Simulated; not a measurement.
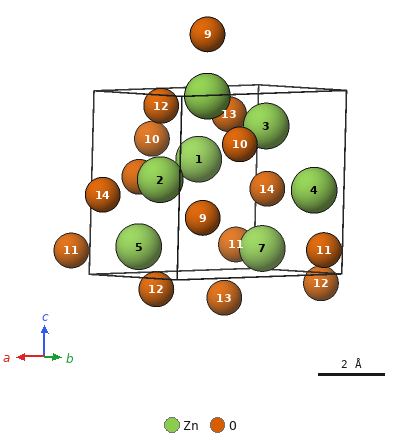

*The structure as given in the input (spheres-only view of the cell of the calculation, seen at an oblique angle; bonded neighbours outside the cell are drawn too; atoms are numbered from 1 in the order of the input). An atom can appear more than once, as a periodic image.*

## Single-point calculation, with input and output: ZnO

ZnO (disordered cell, 14 atoms in the cell), computed with DFT PBE, scalar-relativistic, plane waves, PAW, no spin polarisation.

It belongs to a series of runs on one base structure; here: last frame at 2160 K on a finer mesh. Figures and captions count atoms from 1; the log counts them from 0 in places.

The input
```yaml
crystal:
  lattice:
    - [5.747394, 0.050463, -0.084984]
    - [0.050463, 5.795356, 0.083001]
    - [-0.084984, 0.083001, 5.629891]
  atoms:
    - { symbol: Zn, position: [0.3867181676, 0.0642485024, 0.6092493424] }
    - { symbol: Zn, position: [0.7887181218, 0.3835065572, 0.5207268977] }
    - { symbol: Zn, position: [0.2647156663, 0.5919890936, 0.802276411] }
    - { symbol: Zn, position: [0.0992200401, 0.8468408065, 0.4545091758] }
    - { symbol: Zn, position: [0.7470073129, 0.0813985134, 0.144956191] }
    - { symbol: Zn, position: [0.6981087591, 0.7249748637, 0.9833299084] }
    - { symbol: Zn, position: [0.0859429978, 0.2502304752, 0.1184475117] }
    - { symbol: O, position: [0.7529622553, 0.0785403595, 0.5255438726] }
    - { symbol: O, position: [0.6795635493, 0.6736359554, 0.3177032863] }
    - { symbol: O, position: [0.5032378481, 0.7443341427, 0.7147156093] }
    - { symbol: O, position: [0.0627629365, 0.9069993643, 0.1290116371] }
    - { symbol: O, position: [0.7915793928, 0.3775757761, 0.9230234129] }
    - { symbol: O, position: [0.3300603485, 0.2898810656, 0.8592184245] }
    - { symbol: O, position: [0.1346367077, 0.381133317, 0.4497555713] }
basis:
  ecutwfc: 420
kpoints:
  mp_grid: { grid: [4, 3, 4] }
hamiltonian:
  xc: pbe
scf:
  occupations: { method: fermi_dirac, width: 0.1861 }
output:
  forces: true
  stress: true
  eigenvalues: true
  populations: true
  write_density: true
  write_potential: true
  elf: true
  volumetric_format: npy
```

Command:
```bash
dft run input.yaml --threads 2 --pin off --max-ram 5120MiB --backend cpu --events-out ev --progress --plain --runs-dir out
```

Output
```
band count auto-derived: 79 (N_el = 126.0; filled up to band 63; 77 by the electrons, moments and atoms)
Engine: dft, x86_64-unknown-linux-gnu
Pseudopotentials: kind: paw
Pseudopotential: Zn, paw, valence charge 12, recommended cutoff 420 eV (normal), Zn.paw
Pseudopotential: O, paw, valence charge 6, recommended cutoff 420 eV (normal), O.paw
Functional definition: PBE
  parameter kappa = 0.804
  parameter beta = 0.06672455060314922
  exchange = pbe_x(kappa = kappa, mu = beta*pi^2/3)
  correlation = pbe_c(beta = beta)
Crystal: 14 atoms, lattice volume = 187.425 Å³
Basis set: ecut = 420 eV, 3683 PW (Γ), exchange–correlation on 80×80×80 points (8 copies of the dense FFT grid, shifted against one another)
Bands: 79, of which v1, the nominal top of the filled ones, is band 63 counted from 1 (62 counted from 0)
Symmetry: 1 space group operations
Space group: P1 (ITA 1), of the structure as read, at distance tolerance 5.7e-5 Å
k-points: 26 of 48 (time reversal used)
Non-local potential: Zn, projectors of the file, l = 0: 2, l = 1: 2, l = 2: 3, l = 3: 1
Non-local potential: O, projectors of the file, l = 0: 2, l = 1: 2, l = 2: 1
PAW form: soft (Blöchl's): semilocal exchange-correlation on the pseudo side does not see the compensation charge
PAW one-centre angular grid: Zn, 590 points (default); XC on 64 Gauss nodes
PAW one-centre angular grid: O, 110 points (default); XC on 64 Gauss nodes
Initial density: superposition of atomic densities (neutral atoms: chi_scale 0, normalization atom), corrected by the library's trained network
Initial wavefunctions: pseudopotential atomic-orbital guess
Functional: x = pbe(κ = 0.804, μ = 0.2195149727645171), c = pbe(β = 0.06672455060314922)
SCF iter   1: F=—  HF=-27196.055341 eV  |F-HF|=—  |Δ(HF+E_count)|=         —  Δρ=6.95e-3  dr2=9.89e-2  ethr=1.77e-3  ⟨swp⟩=5.4  Hψ=8386  notcnv=0  defer=58
preconditioner: auto → LDOS  [metal: Δε(μ)=0.099 eV  Ē_g=11.994 eV  σ=0.186 eV  W_gap=0.13  n_scr=56 (ndim 8)  ℏωp=30.4 eV  f_vac=0.077  D(μ)=3.58/eV (n_scr^D=18)  β→1.0]
SCF iter   2: F=—  HF=-27196.045517 eV  |F-HF|=—  |Δ(HF+E_count)|=   9.82e-3  Δρ=3.08e-3  dr2=1.28e-2  ethr=7.85e-5  ⟨swp⟩=2.9  Hψ=4254  notcnv=0  defer=61
SCF iter   3: F=—  HF=-27196.043929 eV  |F-HF|=—  |Δ(HF+E_count)|=   1.59e-3  Δρ=1.92e-3  dr2=4.62e-3  ethr=1.02e-5  ⟨swp⟩=2.0  Hψ=3610  notcnv=0  defer=61
SCF iter   4: F=—  HF=-27196.042128 eV  |F-HF|=—  |Δ(HF+E_count)|=   1.80e-3  Δρ=4.45e-4  dr2=4.42e-4  ethr=3.67e-6  ⟨swp⟩=2.0  Hψ=3121  notcnv=0  defer=61
SCF iter   5: F=—  HF=-27196.042076 eV  |F-HF|=—  |Δ(HF+E_count)|=   5.24e-5  Δρ=1.38e-4  dr2=4.22e-5  ethr=3.51e-7  ⟨swp⟩=2.5  Hψ=3389  notcnv=0  defer=61
SCF iter   6: F=—  HF=-27196.042118 eV  |F-HF|=—  |Δ(HF+E_count)|=   4.22e-5  Δρ=7.12e-5  dr2=6.30e-6  ethr=3.35e-8  ⟨swp⟩=2.0  Hψ=3329  notcnv=0  defer=61
SCF iter   7: F=—  HF=-27196.042118 eV  |F-HF|=—  |Δ(HF+E_count)|=   1.41e-7  Δρ=2.40e-5  dr2=1.04e-6  ethr=5.00e-9  ⟨swp⟩=2.0  Hψ=3189  notcnv=0  defer=61
SCF iter   8: F=—  HF=-27196.042118 eV  |F-HF|=—  |Δ(HF+E_count)|=   1.02e-7  Δρ=9.20e-6  dr2=1.61e-7  ethr=8.23e-10  ⟨swp⟩=2.8  Hψ=3662  notcnv=0  defer=61
SCF iter   9: F=-27196.042118 eV  HF=-27196.042118 eV  |F-HF|=2.33e-8  |Δ(HF+E_count)|=   8.76e-9  Δρ=3.73e-6  dr2=2.81e-8  ethr=7.94e-11  ⟨swp⟩=13.6  Hψ=14255  notcnv=0
SCF 1 converged in 9 iterations: F = -27196.042118 eV  dr2 = 2.81e-8
  greatest PAW one-centre occupation: 0.989 electrons in one spin orbital (limit 2), on the Zn atom at site 4 (counted from 0), in its partial waves of l = 2
```

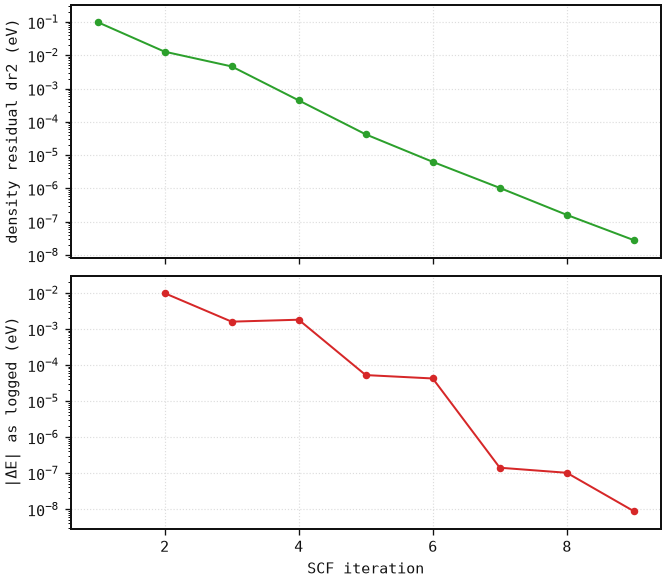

*Convergence of the self-consistent field: density residual dr2 and size of the energy change against the SCF iteration.*

The residual falls at every step.

```
SCF converged after 9 iterations
Free energy (F): -27196.042118 eV
Harris-Foulkes:  -27196.042118 eV  (|F-HF|=2.33e-8)
Internal energy: -27195.564482 eV  (E = F + TS)
E sigma→0 (E₀):  -27195.803300 eV
Entropy (-TS):   -0.477636 eV (-34.117 meV/atom)
Fermi energy:    6.239847 eV
--- Per-component energies (eV) ---
  E_band       = -1.833324
  E_kinetic    = 2125.267955
  E_local      = -15347.005056  (includes V_loc(G=0)·N_el)
  E_nonlocal   = 4649.335708
  E_hartree    = 6308.836657
  E_xc         = -1467.649769
  E_vxc        = -1010.731132  (∫ρ·V_xc dr)
  E_paw        = -13905.867061  (= ΣΔE_a)
  E_vpaw       = -3036.387389  (= ΣTr[D̂ρ^β])
  E_aug_tail   = 0.013928  (compensation charges beyond the density's cutoff)
  E_ewald      = -9558.496843
  E_smearing   = -0.477636  (= −TS)
  E_closure    = 0.000000  (closes the sum)
  Σ components = -27196.042118   (vs F -27196.042118, Δ=0.00e0)
--- Forces (eV/Å), atoms counted from 1 ---
  atom   1  Zn     1.77026086     1.74647740     1.14700529
  atom   2  Zn     0.57381340     2.92736306     0.40571863
  atom   3  Zn    -2.67039972    -1.71245249     0.14744694
  atom   4  Zn    -2.32599791    -1.54958720    -0.60265078
  atom   5  Zn    -2.06223471     0.62250711     1.04030187
  atom   6  Zn     0.60103585    -2.81313441     0.74418134
  atom   7  Zn     2.83406073     1.95811057    -0.79269233
  atom   8  O     -1.10737533    -1.45793650    -1.43784559
  atom   9  O      0.40217356    -0.39214877    -0.13506075
  atom  10  O      1.53508861     2.76763902    -0.65371690
  atom  11  O     -0.18345099     0.11707676    -1.01624651
  atom  12  O      0.83613532    -0.17713305     0.47663436
  atom  13  O     -0.30240581    -1.97376725     1.65608451
  atom  14  O      0.09932147    -0.06307983    -0.97914954
  max |Σ_I F_I| component: 6.56e-5 eV/Å
--- Stress (GPa, compression-positive) ---
        6.468908      12.166755      -0.831933
       12.166755       4.369357       1.297769
       -0.831934       1.297770      -2.097758
  P = ⅓ Tr σ = 2.9135 GPa (29.135 kbar)
--- Band table (eV; the first three rows and the last of 26) ---
  k-point 0: bands = ["-12.5080", "-11.7884", "-11.2619", "-11.0811", "-10.5453", "-10.3392", "-10.0831", "-1.3602", "-1.1856", "-1.0750", "-1.0496", "-0.9141", "-0.8098", "-0.7880", "-0.7635", "-0.6643", "-0.5060", "-0.4200", "-0.3479", "-0.3062", "-0.2668", "-0.1533", "-0.1297", "-0.0357", "0.0515", "0.0633", "0.0930", "0.1459", "0.1638", "0.1874", "0.3440", "0.3909", "0.4476", "0.4819", "0.5431", "0.5641", "0.6362", "0.6618", "0.7672", "0.8216", "0.9316", "1.0380", "1.2639", "1.7698", "2.0215", "2.1601", "2.3774", "2.5144", "2.7829", "3.0115", "3.2098", "3.6163", "3.9135", "4.0867", "4.3178", "4.4258", "4.5603", "4.7925", "4.8577", "5.2615", "5.3819", "5.7738", "6.0140", "6.1529", "7.9416", "9.1104", "9.7483", "10.7972", "11.4199", "11.9952", "12.2460", "12.4150", "13.2915", "13.4973", "14.3283", "14.4537", "14.8382", "15.0735", "15.4335"]
  k-point 1: bands = ["-12.4903", "-11.7859", "-11.2599", "-11.0730", "-10.5713", "-10.3421", "-10.0926", "-1.3881", "-1.1666", "-1.0771", "-1.0492", "-0.9506", "-0.8623", "-0.7907", "-0.7120", "-0.6292", "-0.5061", "-0.4470", "-0.3895", "-0.3622", "-0.2836", "-0.1856", "-0.1114", "-0.0376", "0.0152", "0.0613", "0.0934", "0.1464", "0.1911", "0.2228", "0.3399", "0.3477", "0.4295", "0.4922", "0.5725", "0.5869", "0.6238", "0.6655", "0.7325", "0.8229", "0.9217", "1.0062", "1.3776", "1.7024", "1.9868", "2.1162", "2.4515", "2.6045", "2.8499", "3.1383", "3.3272", "3.3899", "3.8626", "4.0425", "4.3474", "4.4537", "4.7585", "4.8852", "4.9838", "5.2670", "5.5488", "5.8362", "5.9521", "6.0652", "7.8731", "9.0843", "9.7329", "10.4273", "11.1015", "11.7023", "12.1925", "12.7636", "13.4811", "13.6193", "13.8125", "14.3874", "15.0550", "15.3343", "15.5494"]
  k-point 2: bands = ["-12.4720", "-11.7838", "-11.2578", "-11.0650", "-10.5963", "-10.3465", "-10.1018", "-1.4134", "-1.1459", "-1.0690", "-1.0484", "-0.9952", "-0.9080", "-0.7882", "-0.6785", "-0.5814", "-0.5291", "-0.4852", "-0.4122", "-0.3886", "-0.2879", "-0.2477", "-0.1008", "-0.0446", "-0.0177", "0.0648", "0.1188", "0.1474", "0.2114", "0.2323", "0.3092", "0.3505", "0.4090", "0.5401", "0.5511", "0.5996", "0.6431", "0.6587", "0.7210", "0.8331", "0.8927", "0.9524", "1.4591", "1.7634", "1.9763", "2.0886", "2.3774", "2.5156", "2.9312", "3.2971", "3.3527", "3.5667", "3.7536", "4.1403", "4.3301", "4.5278", "4.6876", "4.8800", "5.1715", "5.3200", "5.6372", "5.7129", "5.9074", "6.3562", "7.6184", "9.1752", "9.6389", "10.1574", "10.7926", "11.5619", "12.2477", "12.8893", "13.2450", "13.6704", "13.8874", "14.5245", "14.6961", "15.1995", "15.4314"]
  k-point 25: bands = ["-12.4570", "-11.7660", "-11.2279", "-11.0908", "-10.6208", "-10.3503", "-10.1206", "-1.4578", "-1.2001", "-1.1013", "-1.0697", "-0.9830", "-0.8762", "-0.7709", "-0.6956", "-0.6153", "-0.5480", "-0.4819", "-0.4230", "-0.3778", "-0.3326", "-0.2005", "-0.1036", "-0.0223", "0.0232", "0.0765", "0.1006", "0.1303", "0.1744", "0.1937", "0.2933", "0.3117", "0.3825", "0.4263", "0.5327", "0.5592", "0.5988", "0.6697", "0.7646", "0.8459", "0.9282", "1.0172", "1.2792", "1.5444", "2.0555", "2.2516", "2.4499", "2.8628", "3.0823", "3.3614", "3.6444", "3.7846", "3.9903", "4.1259", "4.3592", "4.4660", "4.5966", "4.8033", "4.9758", "5.3052", "5.4350", "5.7164", "5.9764", "6.6726", "8.0331", "8.3298", "9.6226", "10.2300", "10.7054", "11.0260", "12.1451", "12.6489", "13.2829", "13.5398", "14.2199", "14.4636", "14.6422", "15.3856", "15.5779"]
--- Löwdin populations: 14 sites ---
  site symbol       q [e]
     0     Zn     10.7108
     1     Zn     10.5817
     2     Zn     10.6475
     3     Zn     10.8993
     4     Zn     10.7604
     5     Zn     10.6416
     6     Zn     10.6468
     7      O      7.1126
     8      O      6.9984
     9      O      7.1026
    10      O      7.1642
    11      O      7.1015
    12      O      7.1593
    13      O      7.0751
  spilling = 0.011097 (of n_electrons = 126.000000)
```

File populations.tsv
```
# site	symbol	l	j	q
# orbitals = lowdin
# n_electrons = 126.000000
# spilling = 0.011097
0	Zn	0_4S	-	0.761704
0	Zn	2_3D	-	9.949084
1	Zn	0_4S	-	0.652858
1	Zn	2_3D	-	9.928866
2	Zn	0_4S	-	0.732154
2	Zn	2_3D	-	9.915311
3	Zn	0_4S	-	0.938785
3	Zn	2_3D	-	9.960514
4	Zn	0_4S	-	0.793894
4	Zn	2_3D	-	9.966500
5	Zn	0_4S	-	0.731468
5	Zn	2_3D	-	9.910124
6	Zn	0_4S	-	0.690384
6	Zn	2_3D	-	9.956465
7	O	0_2S	-	1.922317
7	O	1_2P	-	5.190285
8	O	0_2S	-	1.929284
8	O	1_2P	-	5.069119
9	O	0_2S	-	1.905785
9	O	1_2P	-	5.196794
10	O	0_2S	-	1.927124
10	O	1_2P	-	5.237042
11	O	0_2S	-	1.926542
11	O	1_2P	-	5.174972
12	O	0_2S	-	1.901400
12	O	1_2P	-	5.257918
13	O	0_2S	-	1.937731
13	O	1_2P	-	5.137382
```

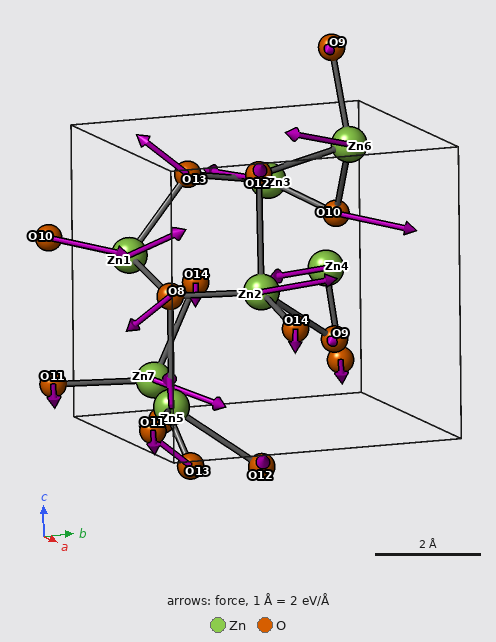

*Forces on the atoms as pink arrows (ball-and-stick view of the cell of the calculation, seen slightly off an axis; bonded neighbours outside the cell are drawn too; atoms are numbered from 1 in the order of the input).*

The largest act on Zn7 (3.53 eV/Å); O10 (3.23 eV/Å); Zn3 (3.18 eV/Å); Zn2 (3.01 eV/Å), among others. The geometry is not a stationary point of this energy.

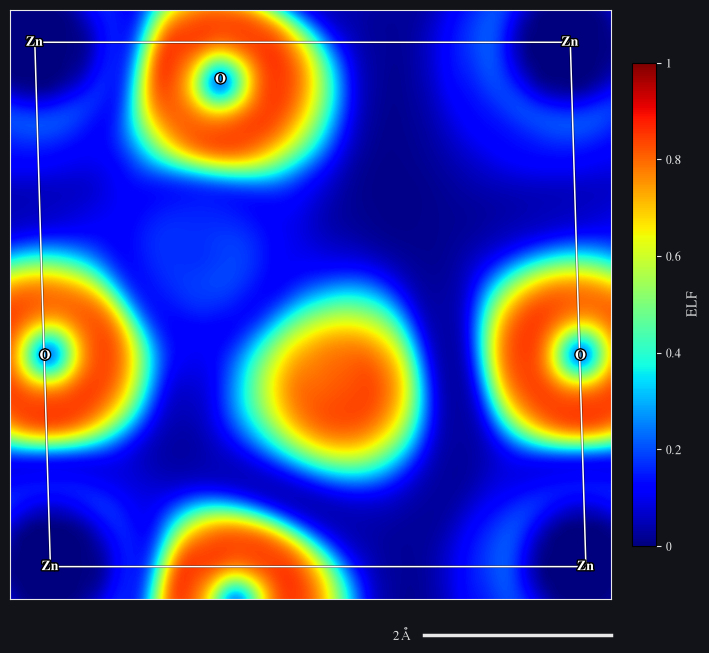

*ELF on the (010) plane of the calculation cell.*

The section cuts through Zn and O sites. In a PAW calculation such maps are meaningful between the atoms, not at the nuclei.

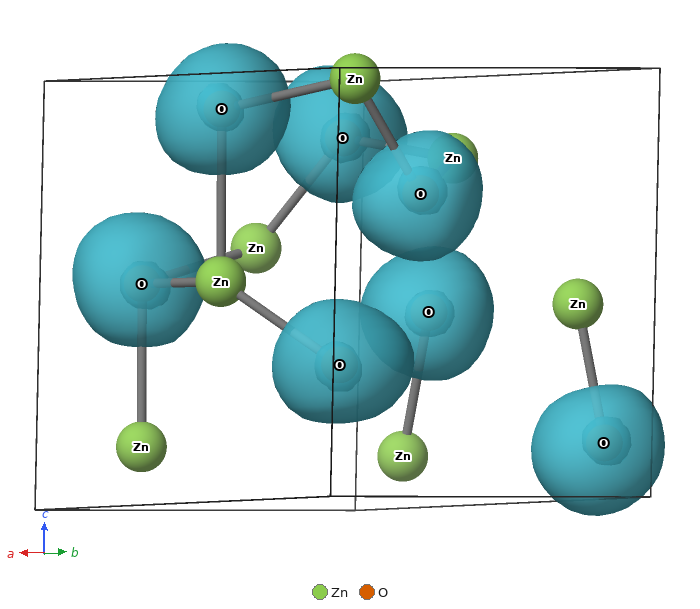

*Isosurface of the electron localisation function at 0.65 (cyan), seen at an oblique angle. Only the valence region is drawn (cores and ρ < 0.01 e/Å³ removed). Sticks mark near contacts. The outline is the calculation cell.*

Values along the shortest contacts: Zn–O (1.72 Å): the ELF is about 0.35 at the midpoint (no shared pair; the contact is polar). Zn–Zn (2.20 Å): the ELF is about 0.20 at the midpoint; no localised pair between them.

Key numbers

```tsv
quantity	value
outcome	converged
electrons treated	126
free energy	−27196.0421 eV
Fermi energy	6.240 eV
gap on the k-point mesh	none (metallic)
pressure	2.91 GPa
largest force (length of the vector)	3.535 eV/Å
hardware	2 threads of Intel Xeon @ 2.50GHz (Skylake/Cascade Lake), 189 GiB of memory available, shared host
wall time	46 s (CPU time 89 s)
peak memory	0.64 GiB
```
